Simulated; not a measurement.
# AlN: crystal structure

AlN (space group Pm3̄m, No. 221), with a = 2.570 Å. Cell and atoms were relaxed with LDA.

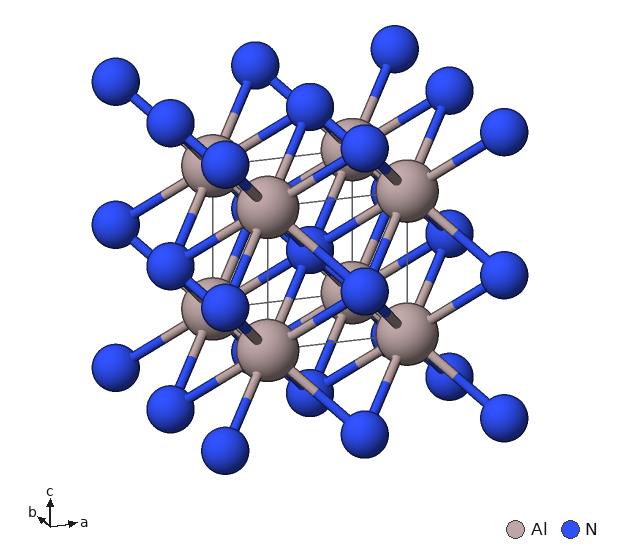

Atoms beyond the cell are drawn where they complete the neighbours of those inside.

Around each Al lie eight N, at the corners of a regular cube, 2.23 Å away. The AlN₈ cubes share faces, edges and corners with one another. Each N is bound to eight Al. The bonds link all atoms into one three-dimensional net.

With 1 formula unit in a cell of 17.0 Å³ the density is 4.01 g/cm³. The structure was constructed for the calculation and doesn't come from an experiment.

Cost of the run (cell relaxation, LDA, AlN, 2 atoms, k-mesh 16×16×16, cutoff 420 eV): 2.5 s of wall time on 4 threads of Arm Neoverse V1, shared host.
